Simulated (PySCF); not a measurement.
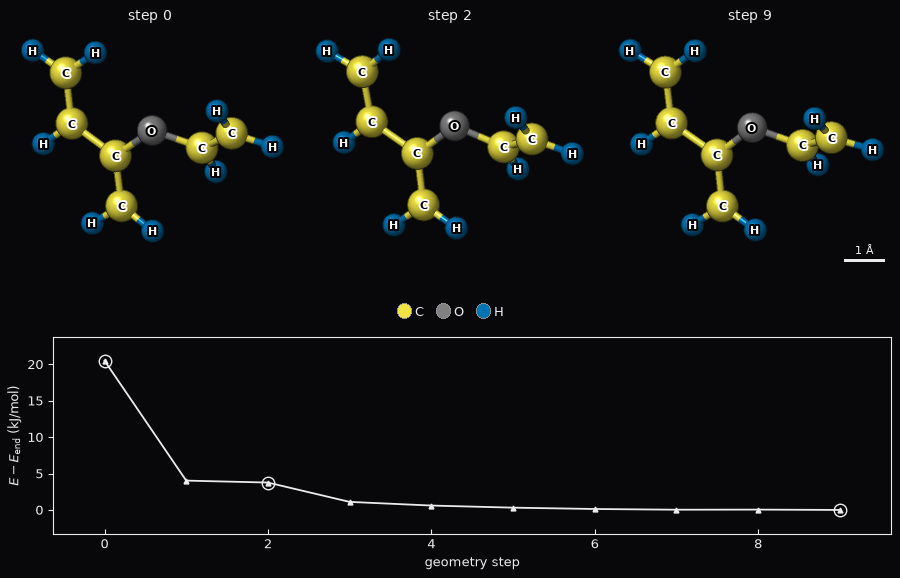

Frames of a relaxation of C6H8O, marked on the history of the run. Style: ball-and-stick. Shown at a tilt.

The start comes from GFN2-xTB. Its atoms were then displaced at random by about 0.01 Å.

Method: PySCF 2.14.0, density-fitted response routines, PBE0-D3(BJ)/def2-SVP geometry optimisation, gas phase. 

### Describe the path.

An H atom moves most after the best rigid fit: 0.23 Å. Largest moves by element: H 0.23 Å, C 0.11 Å, O 0.10 Å. Some distances before and after: C–O 1.410 → 1.360 Å, C–H 1.052 → 1.092 Å, C–C 1.427 → 1.461 Å, C–H 1.075 → 1.097 Å. Among the angles between lasting bonds that change: O–C–C 121.6° → 123.9°, C–C–H 124.8° → 122.6°. Over 9 geometry steps the energy falls by 20.5 kJ/mol. The run took 70 s on 1 thread of Intel(R) Xeon(R) Platinum 8488C, with other jobs on the host. From step 0 to 2: an H atom moves most (0.21 Å), energy −16.7 kJ/mol. From step 2 to 9: an H atom moves most (0.18 Å), energy −3.76 kJ/mol.

```csv
step,"E − E(0), kJ/mol"
0,0.00
1,-16.47
2,-16.74
3,-19.39
4,-19.90
5,-20.19
6,-20.37
7,-20.47
8,-20.45
9,-20.50
```
